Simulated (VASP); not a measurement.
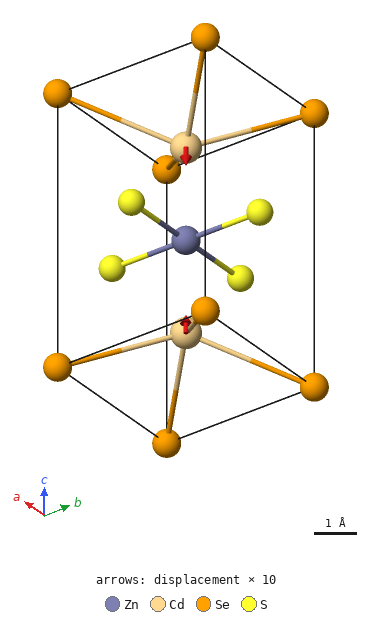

This is a relaxation of solid ZnCd2SeS2 (a generated structure, set up in P4/mmm). The starting structure is drawn; red arrows show the displacements (the part carried along by the change of the cell is left out), 10 times their true length.

The picture is a ball-and-stick view of the cell of the calculation, seen from a free direction.

The run lets cell and atoms move.

Theory: VASP 6.6.1, Kohn-Sham DFT of a periodic cell, PBE, VASP PAW PBE potentials, recommended.

The input:
```
PREC = Normal ; ENCUT = 520
EDIFF = 1E-4 ; ISMEAR = 0
SIGMA = 0.15 ; LREAL = F
LASPH = T ; NELM = 60
ALGO = Fast ; ISIF = 3
LWAVE = F ; LCHARG = F
GGA = PE ; IBRION = 2
NSW = 24 ; EDIFFG = -0.08
```

Command:
```bash
cat potpaw_PBE.64/Zn/POTCAR potpaw_PBE.64/Cd/POTCAR potpaw_PBE.64/Se/POTCAR potpaw_PBE.64/S/POTCAR > POTCAR
mpirun -np 1 vasp_std > vasp.out
```

**Atoms of which element are displaced furthest, and by how much?**

Cadmium: up to 0.052 Å, against 0.000 Å for sulfur.

**What did the optimiser do to the structure, and how much energy did it gain?**

After 4 geometry steps the energy has fallen by 0.174 eV per cell of the calculation. The largest force component goes from 1.2 to 0.066 eV/Å. Pressure: 2.44 GPa at the start and 0.04 GPa at the end. The largest moves relative to the cell, 0.052 Å, are those of Cd atoms. S and Se and Zn stay in place. The volume changes by +5.7 %, with a = b 4.452 → 4.472 Å (+0.5 %), c 7.747 → 8.111 Å (+4.7 %). Among the contacts that change: Cd–Cd 2.497 → 2.718 Å, Cd–Zn 2.625 → 2.697 Å, Cd–Se 3.387 → 3.442 Å, S–Zn 2.226 → 2.236 Å. The space group stays P4/mmm (No. 123).

Limits of the set-up: without a dispersion correction the spacing of layers or molecules that only dispersion holds together is unreliable.

Cost: the PBE cell relaxation behind this (6 atoms in its input) needed 30 s on one MPI rank of Intel Xeon 6975P-C (Granite Rapids). The host was shared with other jobs.
